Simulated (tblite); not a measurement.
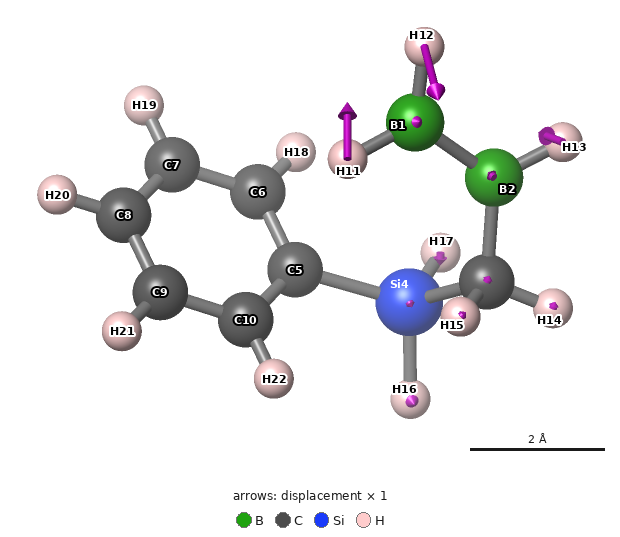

This is a relaxation of C7H12B2Si. The starting structure is drawn; purple arrows show the displacements, at their true length. The two geometries are superimposed by the best rigid fit.

A ball-and-stick model, seen at a tilt.

Level of theory: GFN2-xTB geometry optimisation, gas phase (tblite). 

Question: Atoms of which element are displaced furthest, and by how much?

Answer: Hydrogen: up to 1.28 Å, against 0.16 Å for boron.

Question: What happened in the run?

Answer: After 92 geometry steps the energy has fallen by 0.563 eV. The largest move after the best rigid fit is that of an H atom, 1.28 Å. By element the largest moves are H 1.28 Å, B 0.16 Å, C 0.10 Å, Si 0.09 Å. Among the contacts that change: C–Si 1.837 → 1.887 Å, C–Si 1.882 → 1.916 Å, B–C 1.597 → 1.566 Å, C–H 1.120 → 1.090 Å. Among the angles between lasting bonds that change: H–B–H 119.4° → 114.4°, B–C–H 109.6° → 113.6°, B–C–H 109.6° → 113.3°. Among other motions, torsion angles change about B–B by about 85°, B–C by about 20°.

The GFN2-xTB geometry optimisation behind this (22 atoms in its input) needed 1.6 s of wall time on one thread of Arm Neoverse N1, with a peak memory of 0.18 GiB. The host was shared with other jobs.
